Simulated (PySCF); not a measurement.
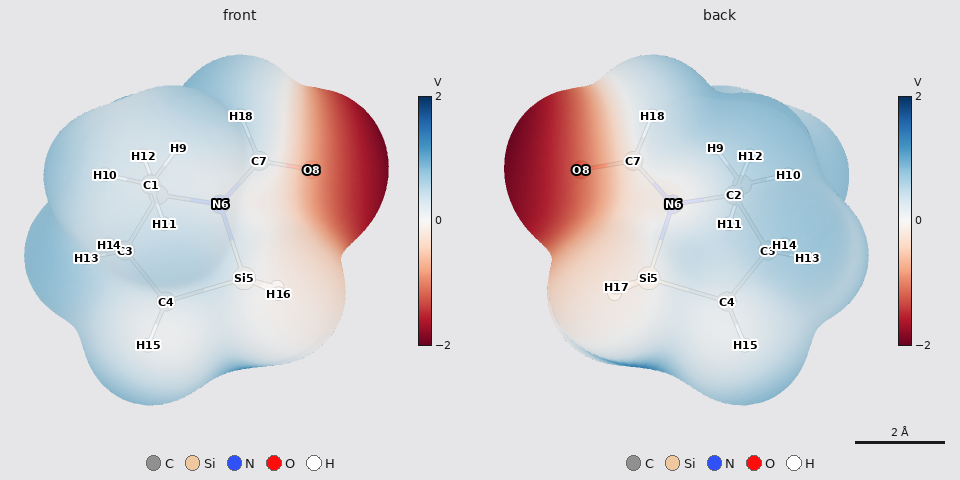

Figure 1: C₅H₁₀NOSi (doublet). The molecular electrostatic potential painted on the density surface at 0.001 e/bohr³, seen from the front and from behind; red is negative and blue positive.

Geometry: GFN2-xTB.

All numbers below come from PySCF, UKS B3LYP, pcH-1 on C H N O Si, non-relativistic, mean-field spin-orbit, GIAO.

Input file:

```
{"job": {"kind": "epr", "basis": "pcH-1"}, "charge": 0, "multiplicity": 2}
C      1.620264     0.652152    -0.640148
C      0.674873     0.276921     0.502354
C      0.723264    -1.238661     0.762883
C     -0.354630    -1.890589    -0.014797
Si    -1.662658    -0.694923    -0.537971
N     -0.685539     0.604932     0.143967
C     -1.191393     1.834161     0.220652
O     -2.304342     2.110573    -0.166269
H      1.512212     1.705762    -0.887884
H      2.653641     0.464302    -0.358196
H      1.375584     0.062264    -1.520686
H      0.958065     0.839636     1.401310
H      1.708838    -1.644238     0.515389
H      0.570239    -1.433549     1.833024
H     -0.328606    -2.959374    -0.133741
H     -1.821407    -0.501812    -1.980171
H     -2.937813    -0.768815     0.170468
H     -0.519353     2.587574     0.678159
```

Launched as:

```sh
OMP_NUM_THREADS=1 python probes_run.py task.json out
```

> Describe the electrostatic potential map.

The most negative region (about −1.9 V, or −44 kcal/mol for a unit charge) lies over O8, the most positive (about +1.2 V, or +28 kcal/mol for a unit charge) over Si5. O8 is a likely acceptor of a hydrogen bond.

Cost: the PySCF run behind this (18 atoms in its input) took 1.7 min of wall time on one thread of Arm Neoverse V2, with a peak memory of 0.97 GiB. The host was shared, so the time is rough.
